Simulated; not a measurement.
**SnMo5O12: random occupations of a lattice**

This session takes SnMo5O12 and sets out to see how the arrangement of the elements on one lattice changes energy, volume and gap.

Method: DFT r2SCAN, scalar-relativistic, plane waves, PAW.

**1. The starting structure**

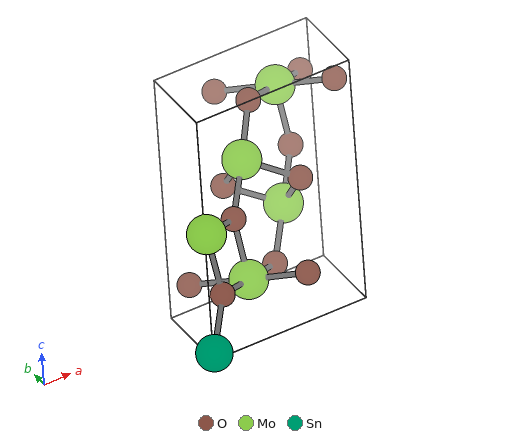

Start, viewed slightly off an axis; oxygen brown, molybdenum green, tin teal. Each atom of the cell is drawn once.

The sites of an ideal rutile lattice, at a guessed lattice constant, take 1 Sn, 5 Mo; 12 O (sublattices apart by semicolons), with a shake of 0.02 Å. Warren-Cowley parameters of the first shell (negative: unlike neighbours preferred): Mo-Sn -0.20. In a cell this small the draw can fall short of the order aimed at.

Its coordinates follow in the input file.

**2. Relaxing on a coarse mesh**

Cell and atoms move without symmetry, on a coarse mesh with loose thresholds.

Contents of input.yaml:

```yaml
crystal:
  lattice:
    - [0.0, -4.63946209, 3.01565036]
    - [-4.63946209, 0.0, 3.01565036]
    - [-4.63946209, -4.63946209, -3.01565036]
  atoms:
    - { symbol: O, position: [0.236336243, 0.2339641715, 0.4620896756] }
    - { symbol: O, position: [0.5619246489, 0.5606929762, 0.1317234666] }
    - { symbol: O, position: [0.8950368606, 0.8974630709, 0.796309401] }
    - { symbol: O, position: [0.1001029413, 0.1068209353, 0.2032852201] }
    - { symbol: O, position: [0.4352091257, 0.4353452436, 0.874402859] }
    - { symbol: O, position: [0.7679571069, 0.7681408313, 0.5395267567] }
    - { symbol: O, position: [0.6346738256, 0.0359076736, 0.1670504071] }
    - { symbol: O, position: [0.9758214355, 0.3669712427, 0.8355860294] }
    - { symbol: O, position: [0.3003890745, 0.6932819395, 0.5026377551] }
    - { symbol: O, position: [0.0257980049, 0.6368049434, 0.1683731414] }
    - { symbol: O, position: [0.3581580668, 0.9734454749, 0.8340864158] }
    - { symbol: O, position: [0.6973364215, 0.3029278828, 0.5024574803] }
    - { symbol: Mo, position: [0.3413121605, 0.3348770231, 0.666597969] }
    - { symbol: Mo, position: [0.6689032481, 0.6636640236, 0.3390132254] }
    - { symbol: Mo, position: [0.3324706364, 0.3432072913, 0.163204809] }
    - { symbol: Mo, position: [0.6707911738, 0.6621955433, 0.8361837349] }
    - { symbol: Mo, position: [0.9983612835, 0.0029026423, 0.5009549963] }
    - { symbol: Sn, position: [0.9952487555, 0.0088139305, 0.0018307379] }
  symmetry: { detect: false }
basis:
  ecutwfc: 500
kpoints:
  mp_grid: { grid: [3, 3, 2], shift: [0.0, 0.0, 0.5] }
hamiltonian:
  xc: r2scan
scf:
  occupations: { method: gaussian, width: 0.1 }
  lower_state_search: "off"
output:
  forces: true
  stress: true
  eigenvalues: true
relax:
  adjacent_minimum: "off"
  f_tol: 0.04
  max_steps: 50
  cell: { stress_tol: 0.3 }
```

The run is started by

```console
> dft run input.yaml --threads 4 --pin off --max-ram 9216MiB --backend cpu --events-out ev --progress --plain --runs-dir out
```

The program printed, shortened:

```text
Warning: RAYON_NUM_THREADS=4 ignored (pool sized by the plan → 4); use --threads N
[...]
Pseudopotentials: kind: paw
Pseudopotential: O, paw, valence charge 6, recommended cutoff 500 eV (meta_gga), O.paw
Pseudopotential: Mo, paw, valence charge 14, recommended cutoff 500 eV (meta_gga), Mo.paw
Pseudopotential: Sn, paw, valence charge 14, recommended cutoff 500 eV (meta_gga), Sn.paw
Functional definition: r2SCAN
[...]
Crystal: 18 atoms, lattice volume = 194.732 Å³
Basis set: ecut = 500 eV, 4921 PW (Γ), exchange–correlation on 180×180×216 points (64 copies of the dense FFT grid, shifted against one another)
Bands: 96, of which v1, the nominal top of the filled ones, is band 78 counted from 1 (77 counted from 0)
[...]
relax step   7: F+E_penalty+E_count = -37704.24890935 eV  Δ(F+E_penalty+E_count) = -9.902e-3 eV  max|allowed force component| = 3.875e-1 eV/Å  Δτ_max = 0.0411 Å  P = -0.017 GPa  Ω = 202.720 Å³  energy of the carried Pulay correction = -5.515e-3 eV  (9 SCF iters, dr2 threshold 1.80e-6 eV, accepted)
[...]
relax step   8: F+E_penalty+E_count = -37704.25727242 eV  Δ(F+E_penalty+E_count) = -8.363e-3 eV  max|allowed force component| = 6.448e-2 eV/Å  Δτ_max = 0.0155 Å  P = -0.027 GPa  Ω = 202.465 Å³  energy of the carried Pulay correction = -5.342e-3 eV  (8 SCF iters, dr2 threshold 1.80e-6 eV, accepted)
[...]
relax step   9: F+E_penalty+E_count = -37704.25803374 eV  Δ(F+E_penalty+E_count) = -7.613e-4 eV  max|allowed force component| = 2.306e-2 eV/Å  Δτ_max = 0.0050 Å  P = +0.023 GPa  Ω = 202.472 Å³  energy of the carried Pulay correction = -5.346e-3 eV  (7 SCF iters, dr2 threshold 2.60e-7 eV, accepted)
[...]
```

**3. More of the same log: elements placed on the rutile lattice at random**

Output, continued:

```text
Initial wavefunctions: pseudopotential atomic-orbital guess (no wavefunctions were taken with the density)
iter 1 solved again at ethr=9.77e-8 eV; its pass at ethr=3.10e-3 eV (dr2=1.52e-4 eV) is discarded
SCF iter   1: F=-37704.263448 eV  HF=-37704.261466 eV  |F-HF|=1.98e-3  |Δ(HF+E_count)|=         —  Δρ=4.72e-4  dr2=1.90e-5  dr2_τ=8.79e-5  ethr=9.77e-8  ⟨swp⟩=4.2  Hψ=6083  notcnv=0
preconditioner: auto → LDOS  [metal: Δε(μ)=0.022 eV  Ē_g=12.494 eV  σ=0.100 eV  W_gap=0.12  n_scr=64 (ndim 8)  ℏωp=28.1 eV  f_vac=0.044  D(μ)=9.92/eV (n_scr^D=94)  β→1.0]
SCF iter   2: F=-37704.263450 eV  HF=-37704.263450 eV  |F-HF|=2.70e-7  |Δ(HF+E_count)|=   1.98e-3  Δρ=2.40e-5  dr2=6.66e-7  dr2_τ=1.31e-7  ethr=1.22e-8  ⟨swp⟩=2.0  Hψ=1524  notcnv=0
SCF iter   3: F=-37704.263005 eV  HF=-37704.263006 eV  |F-HF|=2.78e-7  |Δ(HF+E_count)|=   4.45e-4  Δρ=1.15e-5  dr2=3.33e-7  dr2_τ=4.46e-8  ethr=4.27e-10  ⟨swp⟩=2.0  Hψ=1569  notcnv=0
SCF iter   4: F=-37704.263005 eV  HF=-37704.263005 eV  |F-HF|=1.32e-8  |Δ(HF+E_count)|=   4.84e-8  Δρ=3.67e-6  dr2=1.95e-8  dr2_τ=5.07e-9  ethr=2.14e-10  ⟨swp⟩=2.0  Hψ=1028  notcnv=0
SCF iter   5: F=-37704.263005 eV  HF=-37704.263005 eV  |F-HF|=4.10e-9  |Δ(HF+E_count)|=   3.71e-9  Δρ=1.33e-6  dr2=5.07e-9  dr2_τ=2.45e-10  ethr=4.15e-12  ⟨swp⟩=5.3  Hψ=2920  notcnv=0
SCF 10 converged in 5 iterations: F = -37704.263005 eV  dr2 = 5.07e-9
relax step  10: F+E_penalty+E_count = -37704.26300549 eV  Δ(F+E_penalty+E_count) = -4.972e-3 eV  max|allowed force component| = 2.309e-2 eV/Å  Δτ_max = 0.0000 Å  P = +0.025 GPa  Ω = 202.472 Å³  stress off target by 6.12e-2 GPa  SCF on the basis re-selected at this cell (its energy is not comparable with the rows above)  (5 SCF iters)
basis re-selected at this cell: Δ(F+E_penalty+E_count) = -4.972e-3 eV, ΔP = +0.003 GPa vs the last step (what re-selecting the basis moved, of the pressure what is left beyond the Pulay correction that the steps carried, after the strain that the cell walked since its last selection, with what the two solves' SCF thresholds leave and, on support functions, any second-order correction that the steps lacked; it is no measure of the basis error at this ecutwfc). The dense FFT grid was sized anew with the basis: this SCF ran on 45×45×60 points, the steps before it on 45×45×54, so part of this shift can come from that change (see relax.cell in the input reference). This SCF's stress stands 6.12e-2 GPa from its target on what of the cell is left free (relax.cell.stress_tol is 3.00e-1 GPa) and its largest allowed force component is 2.31e-2 eV/Å (relax.f_tol is 4.00e-2 eV/Å): within both
SCF converged after 5 iterations
Free energy (F): -37704.263005 eV
Harris-Foulkes:  -37704.263005 eV  (|F-HF|=4.10e-9)
Internal energy: -37704.213407 eV  (E = F + TS)
E sigma→0 (E₀):  -37704.238206 eV
Entropy (-TS):   -0.049599 eV (-2.755 meV/atom)
Fermi energy:    12.902738 eV
--- Per-component energies (eV) ---
  E_band       = -939.637586
  E_kinetic    = 4498.666290
  E_local      = -10261.281412  (includes V_loc(G=0)·N_el)
  E_nonlocal   = 1244.387133
  E_hartree    = 3794.213976
  E_xc         = -2139.242367
  E_vxc        = -2638.074765  (∫ρ·V_xc dr)
  E_paw        = -22173.134644  (= ΣΔE_a)
  E_vpaw       = -1541.351696  (= ΣTr[D̂ρ^β])
  E_aug_tail   = 0.012353  (compensation charges beyond the density's cutoff)
  E_vtau       = 169.575522  (kinetic-family band-sum trace: ∫τ·v_τ [+ j·A + Jᵃ·Aᵃ] dr)
  E_ewald      = -12667.080746
  E_core_change = -0.753989  (= ΣΔE_core)
  E_smearing   = -0.049599  (= −TS)
  E_closure    = -0.000000  (closes the sum)
  Σ components = -37704.263005   (vs F -37704.263005, Δ=0.00e0)
--- Forces (eV/Å), atoms counted from 1 ---
  atom   1  O      0.00527941     0.01516917    -0.01279063
  atom   2  O      0.00327186    -0.00701765     0.00184423
  atom   3  O     -0.00728826    -0.00541454    -0.01978227
  atom   4  O      0.00204849     0.00570237     0.01689705
  atom   5  O      0.01076446     0.02044984     0.00104458
  atom   6  O      0.00200036    -0.00328833     0.01119286
  atom   7  O     -0.00645589     0.00781506     0.01425070
  atom   8  O     -0.00318300    -0.00056942     0.00308133
  atom   9  O      0.01175638    -0.01637709    -0.00962150
  atom  10  O      0.00287523    -0.00246935     0.00061845
  atom  11  O      0.00596483    -0.01080873    -0.00990419
  atom  12  O     -0.00772861     0.00284559     0.00804300
  atom  13  Mo     0.01972505     0.01436988    -0.01289446
  atom  14  Mo    -0.02309122     0.00015754     0.00618719
  atom  15  Mo     0.00336703    -0.01075790    -0.02139710
  atom  16  Mo    -0.01113969    -0.00228193     0.01257999
  atom  17  Mo    -0.00115245    -0.00227246     0.00940983
  atom  18  Sn    -0.00701347    -0.00524477     0.00123236
  max |Σ_I F_I| component: 8.59e-6 eV/Å
--- Stress (GPa, compression-positive) ---
        0.030379       0.027077       0.024247
        0.027077       0.014323      -0.005537
        0.024247      -0.005537       0.031268
  P = ⅓ Tr σ = 0.0253 GPa (0.253 kbar)
--- Band table (eV; the first three rows and the last of 9) ---
  k-point 0: bands = ["-51.9633", "-51.8261", "-51.6484", "-51.5851", "-51.4122", "-25.6920", "-25.5817", "-25.4797", "-25.3930", "-25.2737", "-25.2549", "-25.1609", "-25.1212", "-25.0397", "-25.0166", "-25.0004", "-24.9188", "-24.7829", "-24.4472", "-24.3021", "-10.7483", "-10.6457", "-10.0206", "-10.0163", "-9.9441", "-9.0366", "-8.5079", "-8.2094", "-8.0861", "-8.0573", "-7.7871", "-7.6152", "-7.5719", "-7.4028", "-7.3052", "-6.6797", "-6.4017", "3.1987", "3.9501", "4.3804", "4.8048", "4.8077", "4.9135", "5.0337", "5.1438", "5.4369", "5.4447", "5.7905", "6.0151", "6.0464", "6.3618", "6.4981", "6.5475", "6.6122", "6.9328", "7.1196", "7.3487", "7.4627", "7.7515", "7.9341", "8.0494", "8.2176", "8.3117", "8.4887", "8.5770", "8.7564", "8.9546", "9.1732", "9.2247", "9.2906", "9.5441", "9.7038", "10.1052", "10.5765", "11.0089", "11.8659", "12.3667", "12.5210", "12.8719", "13.1537", "13.2744", "13.4659", "13.9780", "14.2056", "14.3139", "14.7228", "15.1064", "15.4353", "15.5326", "16.1278", "16.5698", "17.0002", "17.1614", "17.3024", "17.4497", "17.8170"]
  k-point 1: bands = ["-51.9635", "-51.8256", "-51.6485", "-51.5851", "-51.4122", "-25.6556", "-25.5919", "-25.4571", "-25.4411", "-25.2753", "-25.2521", "-25.1559", "-25.1187", "-25.0501", "-25.0364", "-24.9992", "-24.9139", "-24.7835", "-24.4339", "-24.3015", "-10.7764", "-10.6392", "-10.0204", "-10.0165", "-9.9439", "-8.8480", "-8.5498", "-8.2121", "-8.1320", "-7.9422", "-7.7118", "-7.6351", "-7.5991", "-7.5360", "-7.2974", "-6.6676", "-6.5861", "3.4078", "3.8630", "4.2735", "4.7423", "4.8280", "5.0217", "5.2910", "5.4989", "5.5283", "5.6308", "5.6819", "6.0748", "6.1923", "6.4770", "6.5395", "6.6967", "6.7275", "6.8846", "7.1859", "7.2578", "7.5576", "7.6691", "7.7282", "7.9718", "8.0143", "8.1227", "8.2548", "8.2945", "8.6375", "8.7803", "8.9343", "9.1432", "9.2353", "9.3029", "9.4829", "9.8261", "10.8236", "11.0073", "11.7117", "12.1820", "12.8841", "13.0217", "13.0869", "13.2844", "13.8220", "14.0448", "14.0861", "14.2658", "14.8529", "15.1379", "15.4366", "15.8190", "16.0748", "16.4843", "16.5848", "17.0056", "17.0529", "17.6888", "18.0407"]
  k-point 2: bands = ["-51.9631", "-51.8265", "-51.6481", "-51.5851", "-51.4122", "-25.7210", "-25.5919", "-25.4553", "-25.3515", "-25.2654", "-25.2547", "-25.1738", "-25.1175", "-25.0432", "-25.0357", "-24.9951", "-24.9155", "-24.7836", "-24.4603", "-24.3026", "-10.7792", "-10.6360", "-10.0203", "-10.0153", "-9.9439", "-8.7757", "-8.4481", "-8.2762", "-8.1946", "-8.0845", "-7.8484", "-7.6580", "-7.4746", "-7.4283", "-7.2669", "-6.6692", "-6.5901", "3.3317", "3.8972", "4.5259", "4.7604", "4.8803", "4.9541", "5.0578", "5.2159", "5.4084", "5.8046", "5.9063", "6.1283", "6.2705", "6.2926", "6.6694", "6.6751", "6.7221", "6.8203", "7.0579", "7.2804", "7.5044", "7.6681", "7.9105", "7.9320", "8.1145", "8.1701", "8.2598", "8.4505", "8.6811", "8.7481", "8.8172", "8.9820", "9.1822", "9.3204", "9.4458", "9.7934", "10.9310", "11.1253", "11.7250", "11.9733", "12.6502", "12.9066", "13.2708", "13.5849", "13.7925", "13.9601", "14.1601", "14.3128", "14.9278", "15.1986", "15.3435", "15.9370", "16.1900", "16.3892", "16.5475", "16.7787", "17.1712", "17.6204", "17.7793"]
  k-point 8: bands = ["-51.9633", "-51.8261", "-51.6483", "-51.5851", "-51.4123", "-25.6925", "-25.5923", "-25.4560", "-25.3931", "-25.2767", "-25.2541", "-25.1629", "-25.1181", "-25.0371", "-25.0351", "-24.9991", "-24.9183", "-24.7833", "-24.4466", "-24.3020", "-10.7766", "-10.6446", "-10.0209", "-10.0160", "-9.9437", "-8.7288", "-8.5071", "-8.2034", "-8.1911", "-8.0163", "-7.7222", "-7.6603", "-7.5684", "-7.5185", "-7.3315", "-6.6752", "-6.6181", "3.3851", "3.8784", "4.3141", "4.7244", "4.8730", "5.0539", "5.3301", "5.5565", "5.7560", "5.8412", "5.9858", "6.2569", "6.2909", "6.3278", "6.6046", "6.7151", "6.8137", "6.9303", "7.1186", "7.1855", "7.2800", "7.4154", "7.5851", "7.8484", "7.8813", "7.9828", "8.3285", "8.4555", "8.5565", "8.7177", "8.7661", "8.7900", "8.9707", "9.2790", "9.2968", "9.5147", "10.8314", "11.1470", "12.0870", "12.1563", "12.8218", "13.0675", "13.3987", "13.6567", "13.8560", "14.1074", "14.1710", "14.3846", "14.5753", "15.3419", "15.3787", "15.7121", "16.0620", "16.2346", "16.5555", "16.8465", "17.3838", "17.7302", "17.9283"]
--- Relaxed structure (9 steps of the walk, 8 accepted, 1 SCFs on fresh bases) ---
  F+E_penalty+E_count = -37704.26300549 eV   max|allowed force component| = 2.309e-2 eV/Å   (the final SCF, on the basis selected at the relaxed cell)
  cell:  # Å, volume = 202.4717 Å³
    - [-0.0067829640673775365, -4.845385660165413, 2.8556426252320666]
    - [-4.844726671896106, -0.006430052846876384, 2.856185565571029]
    - [-4.87212601615361, -4.873490826863919, -2.8884460138790233]
  atoms:
    - { symbol: O, position: [0.23774586598523406, 0.23958816430628638, 0.4645008932008945] }
    - { symbol: O, position: [0.5738530350933392, 0.5759940758551019, 0.15426493004847308] }
    - { symbol: O, position: [0.8922345138080761, 0.8940594459681304, 0.8018227682556895] }
    - { symbol: O, position: [0.10737578407506085, 0.10890072295901194, 0.20086937149188183] }
    - { symbol: O, position: [0.42566518917514723, 0.427109376775384, 0.8486700247330708] }
    - { symbol: O, position: [0.761892627100718, 0.7634723188218511, 0.5384344428129388] }
    - { symbol: O, position: [0.622375595161365, 0.039268094624647754, 0.17960791821752503] }
    - { symbol: O, position: [0.9617406294440327, 0.37896234244449845, 0.8234951620083663] }
    - { symbol: O, position: [0.27722465525224427, 0.724404812401949, 0.501327066751775] }
    - { symbol: O, position: [0.03771013700140424, 0.6240434859163635, 0.17934952322665046] }
    - { symbol: O, position: [0.37711407204359293, 0.9637551044775181, 0.8232342038301415] }
    - { symbol: O, position: [0.7222887829586058, 0.27869452658291294, 0.5014143785350315] }
    - { symbol: Mo, position: [0.351622184269027, 0.3535690269545434, 0.6385518380427465] }
    - { symbol: Mo, position: [0.6480013662374506, 0.6495178708632451, 0.3642950828845187] }
    - { symbol: Mo, position: [0.35486461349786275, 0.35666245310154754, 0.1434463943391092] }
    - { symbol: Mo, position: [0.6446411744831237, 0.646420741594654, 0.859388306005093] }
    - { symbol: Mo, position: [0.9997827146381703, 0.0015401641554192158, 0.5013280946747422] }
    - { symbol: Sn, position: [0.9996980727755436, 0.0014641119969370786, 0.001313681541353695] }
```

Wall time 2.6 min (4 threads of Arm Neoverse V2, shared host); peak memory 1.2 GiB.

Relaxation path:

```tsv
step	energy from step 1 (eV/cell)	largest force component (eV/Å)	pressure (GPa)	volume (Å³)
1	0.0000	2.3137	15.64	194.73
2	-2.2505	1.9087	-1.57	204.54
3	-2.9217	1.0402	-2.56	203.64
4x	-2.6262	1.8550	-1.77	203.25
5	-3.2154	1.1465	-0.88	202.72
6	-3.3351	0.5313	-0.19	202.38
7	-3.3450	0.3875	-0.02	202.72
8	-3.3534	0.0645	-0.03	202.47
9	-3.3541	0.0231	0.02	202.47
10	-3.3591	0.0231	0.03	202.47
```

Step 1 is the start. Step 10 repeats the geometry before on a plane-wave basis chosen anew for that cell, so the energy can jump there without any move; the table keeps such jumps. 1 step was tried and not accepted (4; marked x where the table lists them).

| input's cell | before | after | change |
| --- | --- | --- | --- |
| a (Å) | 5.533 | 5.624 | +1.6 % |
| b (Å) | 5.533 | 5.624 | +1.6 % |
| c (Å) | 7.221 | 7.472 | +3.5 % |
| α (°) | 71.87 | 68.52 | -3.35° |
| β (°) | 71.87 | 68.51 | -3.37° |
| γ (°) | 72.72 | 74.94 | +2.22° |
| volume (Å³/atom) | 10.82 | 11.25 | +4.0 % |

The atom that moved most is O2, by 0.25 Å, apart from the change of the cell.

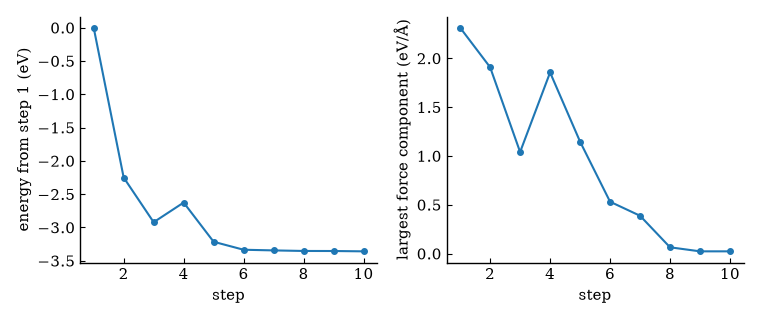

How energy and force went from step to step.

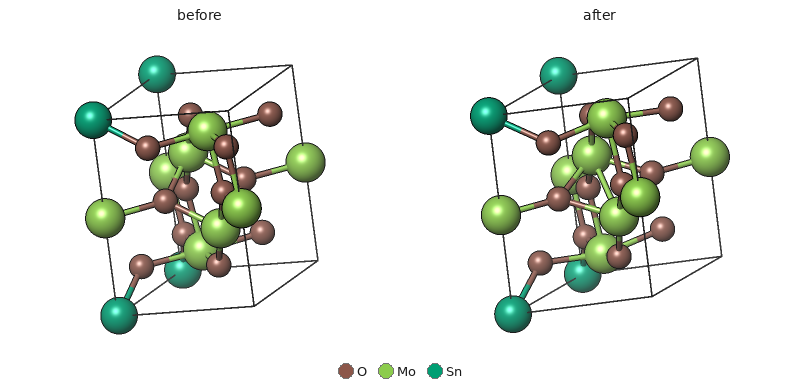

Before and after, at one scale, seen slightly off an axis. One cell is drawn; atoms on the faces stand again on the opposite ones.

(Part 1 of 3 ends here.)
